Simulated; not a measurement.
```xyz
5
charge 0, multiplicity 1
N     0.0000   -0.3676   -2.0923
N     0.4534   -0.1256   -3.0528
Se    0.2200    0.5513    1.7089
H     0.0003    0.5631    3.1595
H    -0.7841   -0.5013    1.5282
```

Geometry: a pair of rigid molecules at a changed separation.

Describe the molecule in this file.

Formula H₂N₂Se. SMILES: `N#N.[SeH2]`. Judged by distances it falls into 2 fragments: N2, H2Se. All atoms lie on one plane. Coordination: 1 Se bent.

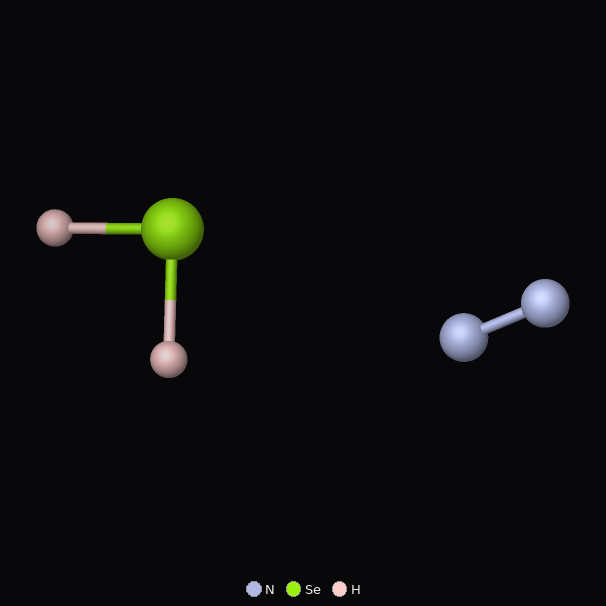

The picture comes from a calculation with the program.

Time and hardware: the B3LYP-D4/def2-TZVPPD run behind this (5 atoms in its input) took 1.8 s of wall time on 2 threads of Intel Xeon Platinum 8488C. The host was shared, and the program was a development build.
